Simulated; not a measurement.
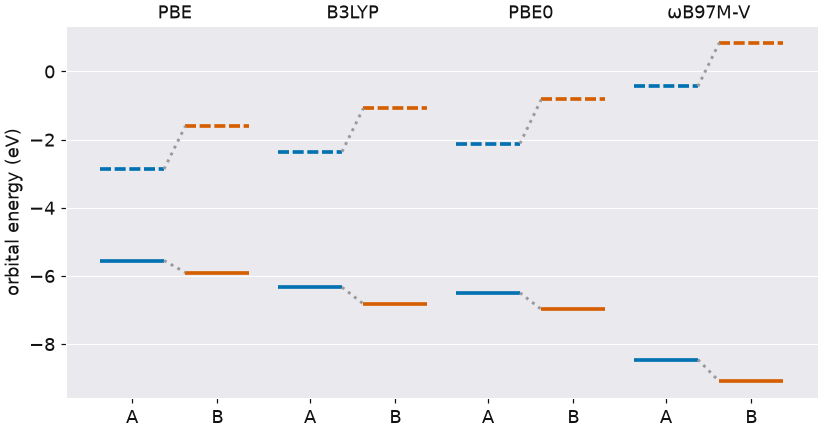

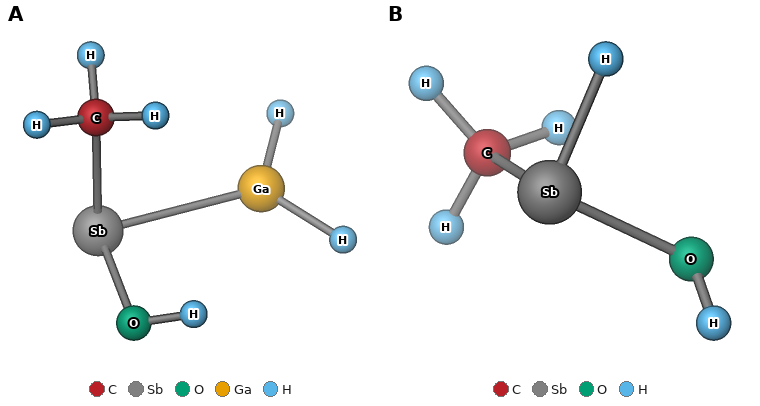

One change: A, CH₆GaOSb (SMILES [CH3][Sb]([OH])[GaH2]), becomes B, CH₅OSb (SMILES [CH3][SbH][OH]). GaH₂ on Sb is replaced by H. HOMO (solid) and LUMO (dashed) computed in def2-TZVPP at PBE0-D4/def2-TZVP geometries, both minima by their frequencies, gas phase. Empty levels above zero depend strongly on the basis.

### What does the change do to HOMO and LUMO?

PBE: the HOMO falls by 0.35 eV, the LUMO rises by 1.26 eV, and the separation goes from 2.68 to 4.30 eV. B3LYP: the HOMO falls by 0.49 eV, the LUMO rises by 1.28 eV, and the separation goes from 3.97 to 5.74 eV. PBE0: the HOMO falls by 0.49 eV, the LUMO rises by 1.30 eV, and the separation goes from 4.38 to 6.16 eV. ωB97M-V: the HOMO falls by 0.64 eV, the LUMO rises by 1.28 eV, and the separation goes from 8.01 to 9.94 eV.

### Do the functionals agree on the effect?

They agree on the direction for both levels; the HOMO shift lies between −0.64 and −0.35 eV and the LUMO shift between 1.26 and 1.30 eV, while the separations themselves differ by up to 5.6 eV between functionals.

Note: core potentials past krypton; spin-orbit coupling is left out, and with Sb it can shift these values.
